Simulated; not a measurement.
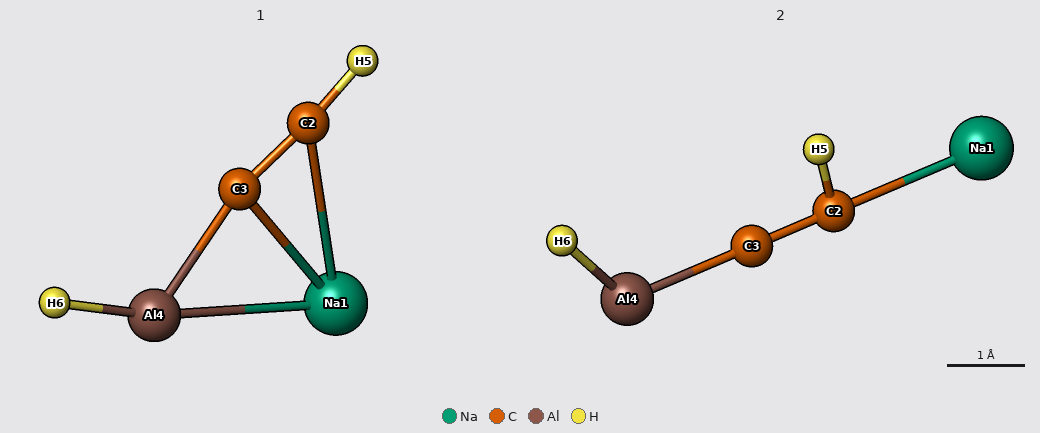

Two geometries of C2H2AlNa, drawn at one scale. One is the start of a relaxation, the other its converged end. A ball-and-stick model, seen at a tilt.

These are results of RKS PBE-D4/def2-SVP, not measurements. (force threshold 0.03 eV/Å; at most 250 steps)

**Which one is relaxed?**

Structure 1 is the relaxed one. The atom that moves furthest after the best rigid fit is Na1 (2.63 Å). Largest moves by element: Na 2.63 Å, H 1.44 Å, C 1.40 Å, Al 0.83 Å. Some distances before and after: Na1–Al4 5.340 → 2.799 Å, Na1–C3 3.462 → 2.649 Å, Na1–C2 2.227 → 2.962 Å, C3–Al4 1.878 → 2.023 Å. New bonds form, among them: Na1–Al4 (5.34 → 2.80 Å). Bond angles that change, for instance: Na1–C2–C3 179.7° → 63.4°, C3–C2–H5 85.5° → 173.2°, Na1–C2–H5 94.8° → 123.4°. The energy falls by 50.9 kcal/mol in 21 geometry steps. Largest force component: 4.3 eV/Å at the start, 0.02 eV/Å at the end.

Run time: the run behind this (6 atoms in its input) took 33 s (wall time) on 2 threads of Arm Neoverse V1. Command: `dft run in.yaml --threads 2 --pin off --events-out ev --progress --plain --max-ram 4352MiB`. The host was shared with other jobs. The program was a development build.
